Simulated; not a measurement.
CHBrLiSi (doublet)

```xyz
5

C    -1.6069   -1.5627   -0.4847
Br    0.4171   -4.1040    0.0730
Li   -1.8682   -3.4709    0.1495
Si   -0.1110   -2.0002   -1.2265
H    -2.2805   -0.7146   -0.5581
```

Geometry: B3LYP-D3(BJ)/6-311G**.

The calculation used an electronic-structure code, isolated molecule in a Gaussian basis; Kohn-Sham density functional theory, functional PBE0.

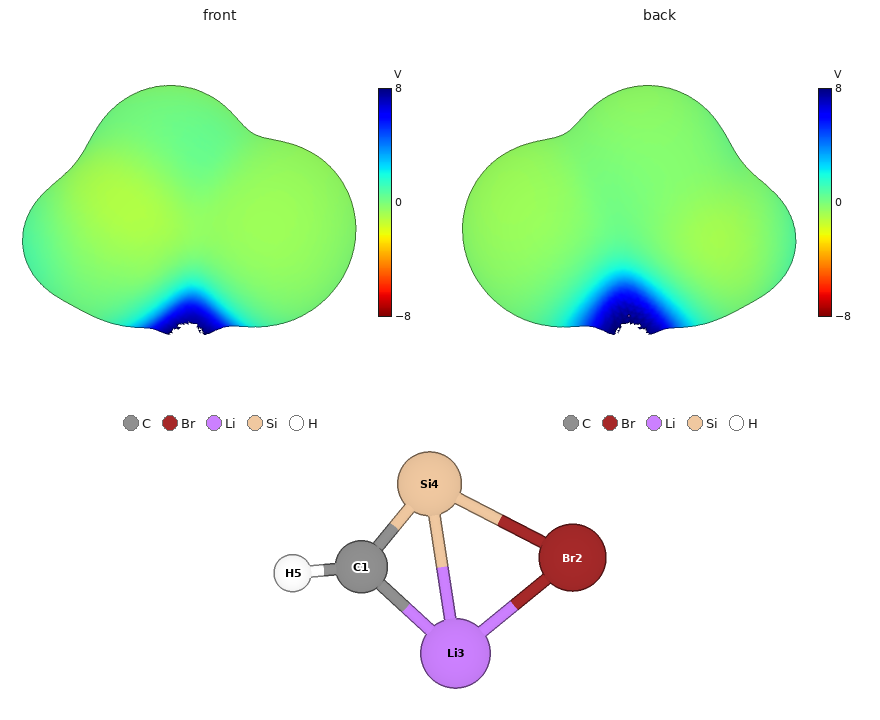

Figure 1. The molecular electrostatic potential painted on the density surface at 0.002 e/bohr³, seen from the front and from behind; the colour scale runs from red (negative) to blue (positive). The bare structure is drawn below in the same view.

> Which sites attract a positive test charge, and which a negative one?

A positive charge is drawn to the negative regions and a negative charge to the positive ones. The most negative region (about −1.0 V) lies over C1, the most positive (about +7.8 V) over Li3.

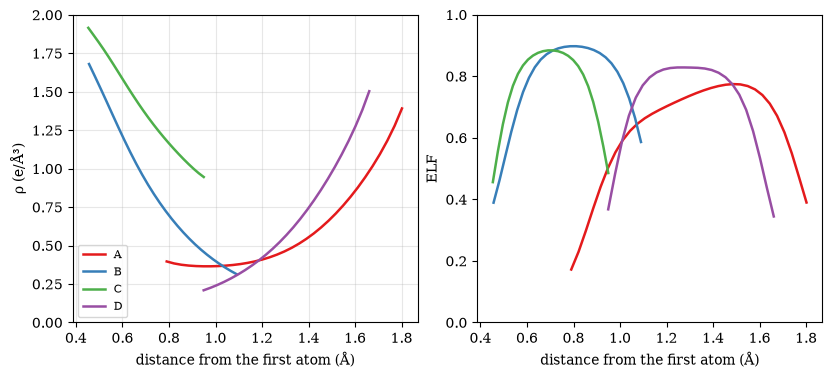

Figure 2. Electron density and ELF along straight lines between neighbouring atoms. The curves leave out the atomic cores.

> Which curve belongs to which contact (C–Li, C–Si, Li–Br and Si–Br)? The first atom named is at distance zero.

Curve A: Si–Br (2.53 Å): the density is about 0.44 e/Å³ at the midpoint, with its minimum of 0.37 e/Å³ about 0.9 Å from Si; the ELF peaks at about 0.75 between the atoms, as expected for a polar covalent bond. Curve B: C–Li (2.03 Å): ρ is about 0.38 e/Å³ halfway; the ELF peaks at about 0.90 in the valence shell of C, 0.8 Å from its nucleus, and is about 0.80 at the midpoint. Curve C: C–Si (1.73 Å): ρ at the midpoint is about 1.1 e/Å³; the ELF peaks at about 0.90 between the atoms (a covalent bond). Curve D: Li–Br (2.37 Å): the density is about 0.4 e/Å³ at the midpoint; the ELF peaks at about 0.85 in the valence shell of Br, 1.1 Å from its nucleus, and falls to about 0.05 next to Li; a largely ionic contact.

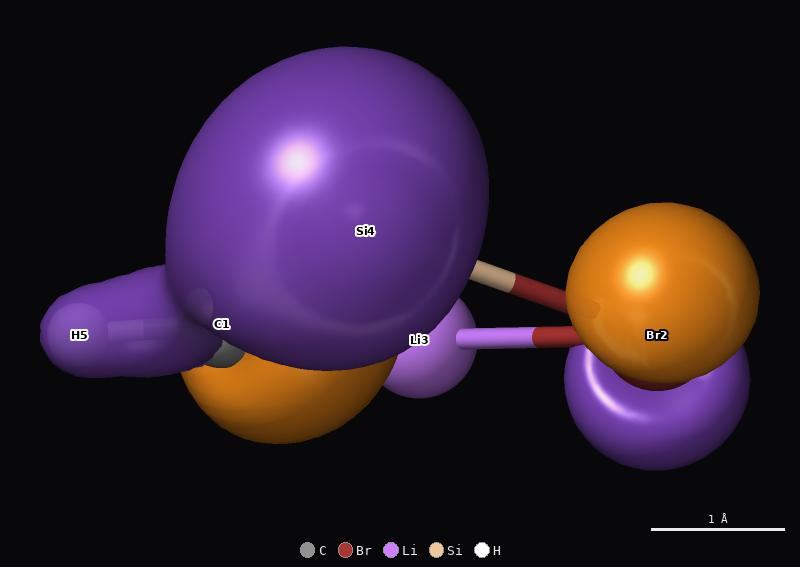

Figure 3. The HOMO−1 (β) at ±0.15 Å⁻³ᐟ² (orange and purple are the two phases), seen from one side.

> Describe this orbital and give its energy.

Its weight (Hirshfeld) is mainly on Si4 (about 45 %), C1 (about 30 %) and Br2 (about 20 %). Its energy is −7.42 eV.

Run time: the run behind this (5 atoms in its input) took 13 s on 2 threads of Intel Xeon at 2.7 GHz. Command: `dft run input.yaml --threads 2 --pin off --max-ram 4350MiB --events-out events.jsonl --progress --plain --runs-dir runs`. The host was shared, so the time is rough. The program was a development build.
